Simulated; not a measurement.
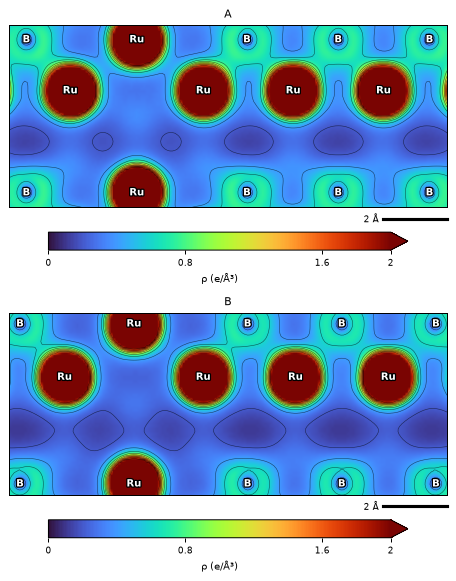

B$_{3}$Ru$_{5}$. The valence pseudo-density of two cells that differ in size and shape, on the (110) plane of each (indices in the axes of the calculation cell), at one length scale and on one colour scale; one has 10.5 and the other 11.8 Å³ an atom.

Theory: DFT PBE, scalar-relativistic, plane waves, PAW.

The larger cell:

```
CELL_PARAMETERS angstrom
2.89220 0.00000 0.00000
-1.44610 2.50472 0.00000
0.00000 0.00000 13.02139
ATOMIC_POSITIONS crystal
B 0.33333 0.66667 0.72637
B 0.33333 0.66667 0.50000
B 0.33333 0.66667 0.27363
Ru 0.00000 0.00000 0.83331
Ru 0.00000 0.00000 0.38840
Ru 0.00000 0.00000 0.61160
Ru 0.00000 0.00000 0.16669
Ru 0.33333 0.66667 0.00000
```

The smaller cell: a = 2.767 Å, b = 2.767 Å, c = 12.620 Å, α = 90.00°, β = 90.00°, γ = 120.00°.

Which is the denser cell? Describe the effect of the change.

Panel A is the smaller cell, by 11 % in volume. From the larger cell to the smaller, the shortest B–Ru contact goes from 2.17 to 2.10 Å, and the density at its midpoint from 0.7 to 0.81 e/Å³; the pressure goes from −15 to 21 GPa.

Time and hardware: of two timed runs behind this (PBE fixed-volume relaxation; inputs of 8 atoms), the shorter needed 2 min of wall time and the longer 2.2 min, on one thread of Intel Xeon at 2.7 GHz. The hosts were shared with other jobs. The program was a development build.
